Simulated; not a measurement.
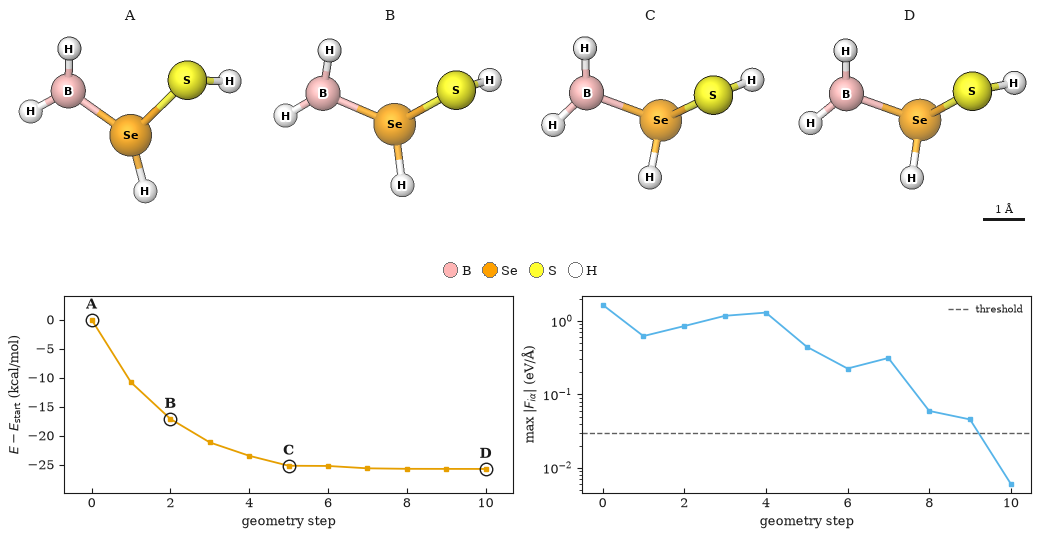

Frames of a relaxation of BH4SeS (charge +1), marked on the history of the run. A ball-and-stick model, seen at a tilt.

All numbers below come from RKS PBE-D4/def2-SVP. Set-up: force threshold 0.03 eV/Å; at most 250 steps.

> Describe the path.

After 10 geometry steps the energy has fallen by 25.8 kcal/mol. The largest force component goes from 1.7 to 0.006 eV/Å. The atom that moves furthest after the best rigid fit is the Se atom (0.66 Å). By element the largest moves are Se 0.66 Å, H 0.58 Å, S 0.31 Å, B 0.10 Å. Among the contacts that change: B–Se 1.915 → 2.029 Å, S–Se 2.252 → 2.231 Å, B–H 1.185 → 1.204 Å, H–S 1.355 → 1.369 Å. Bond angles that change, for instance: B–Se–H 138.6° → 96.7°, S–Se–H 123.6° → 101.3°, Se–S–H 99.9° → 91.9°. From step 0 to 2: the S atom moves most (0.37 Å), energy −17.1 kcal/mol. From step 2 to 5: the Se atom moves most (0.40 Å), energy −8.07 kcal/mol. From step 5 to 10: the S atom moves most (0.11 Å), energy −0.55 kcal/mol.

| step | E − E(0), kcal/mol | largest force component, eV/Å |
| --- | --- | --- |
| 0 | 0.00 | 1.6719 |
| 1 | -10.82 | 0.6247 |
| 2 | -17.13 | 0.8552 |
| 3 | -21.18 | 1.1809 |
| 4 | -23.49 | 1.3052 |
| 5 | -25.21 | 0.4474 |
| 6 | -25.25 | 0.2257 |
| 7 | -25.65 | 0.3138 |
| 8 | -25.74 | 0.0596 |
| 9 | -25.75 | 0.0457 |
| 10 | -25.76 | 0.0060 |

Time and hardware: the run behind this (7 atoms in its input) took 14 s (wall time) on 2 threads of Arm Neoverse V1. Launch command: `dft run in.yaml --threads 2 --pin off --events-out ev --progress --plain --max-ram 4352MiB`. The host was shared, and the program was a development build.
